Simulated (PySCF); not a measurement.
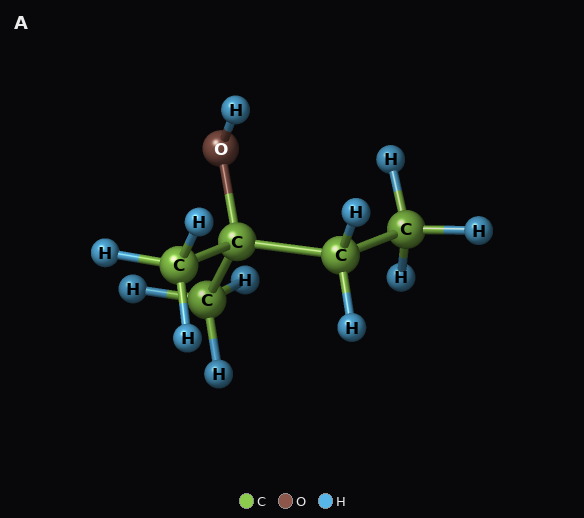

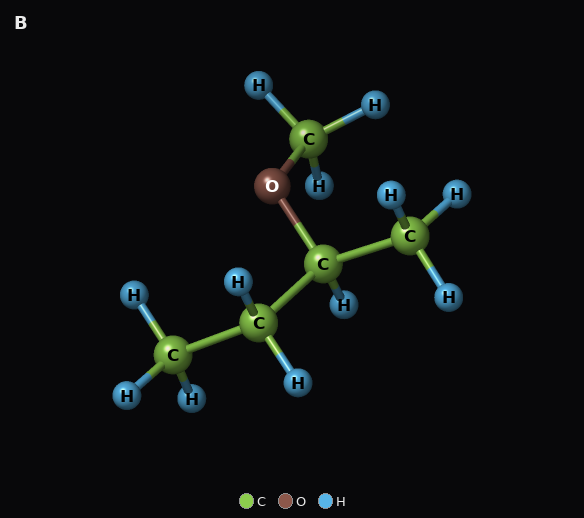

2 stationary structures of one formula. Geometries: PBE0-D3(BJ)/def2-SVP. Electronic energies: PBE0-D3(BJ)/def2-SVP (PySCF 2.14.0), without zero-point energy. No frequency run is at hand to confirm each as a minimum. Each is one conformer, not always the lowest.

**Are they conformers, stereoisomers or constitutional isomers?**

They are constitutional isomers of C5H12O: A `CCC(C)(C)O`, B `CC[C@H](C)OC`.

**Which structure is the most stable?**

A is lowest; B lies 46.5 kJ/mol above it.

Of two timed runs behind this (PBE0-D3(BJ)/def2-SVP geometry optimisation), the shorter needed 69 s of wall time and the longer 2 min, on one thread of Arm Neoverse N1 or Arm Neoverse V1. Shared hosts.
